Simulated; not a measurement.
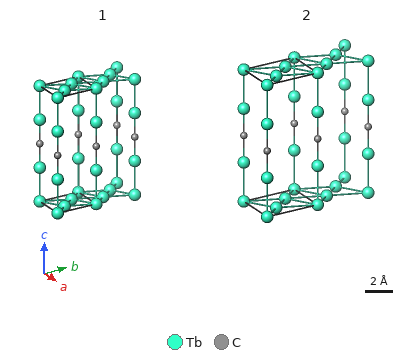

Two geometries of a crystal of Tb5C (a generated structure, set up in P6/mmm) (coarse preliminary run), drawn at one scale. One is the start of a relaxation, the other its converged end. Style: ball-and-stick. Shown: the cell of the calculation, repeated 1 × 2 × 1 with one cell outlined, slightly off an axis.

Computed with DFT PBE, scalar-relativistic, plane waves, PAW; 4f electrons in the core of a trivalent norm-conserving potential. Settings: plane-wave cutoff 690 eV; k-point mesh 6 × 6 × 2; occupations gaussian; smearing width 0.1 eV; no spin polarisation; cell and atoms relaxed; force threshold 0.04 eV/Å; at most 70 steps.

Q: Which of the two is the end point?

A: Structure 2 is the relaxed one. The energy falls by 9.986 eV per cell of the calculation in 8 accepted moves (11 points after the start). Largest force component: 2.3 eV/Å at the start, 0.0097 eV/Å at the end. The pressure goes from 41.35 to 0.05 GPa. The line search rejected the trial step at point 9 of the run. The SCF was repeated twice at an unchanged geometry on a basis and grid sized afresh for the cell, which shifted the energy by 0.587 eV per cell of the calculation at most. The largest moves relative to the cell, 0.034 Å, are those of Tb atoms. C stays in place. The volume changes by +95.7 %, with a = b 4.314 → 5.648 Å (+30.9 %), c 8.848 → 10.098 Å (+14.1 %). Among the contacts that change: Tb–Tb 3.591 → 4.422 Å, Tb–Tb 2.490 → 3.261 Å, Tb–Tb 2.587 → 2.987 Å, C–Tb 1.837 → 2.062 Å. The space group stays P6/mmm (No. 191).

Time and hardware: the PBE cell relaxation behind this (6 atoms in its input) took 8.9 min (wall time) on one thread of Intel Xeon at 2.5 GHz (Skylake/Cascade Lake), with a peak memory of 0.69 GiB. Command: `dft run input.yaml --threads 1 --pin off --max-ram 2560MiB --backend cpu --events-out ev --progress --plain --runs-dir out`. The host was shared, and the program was a development build.
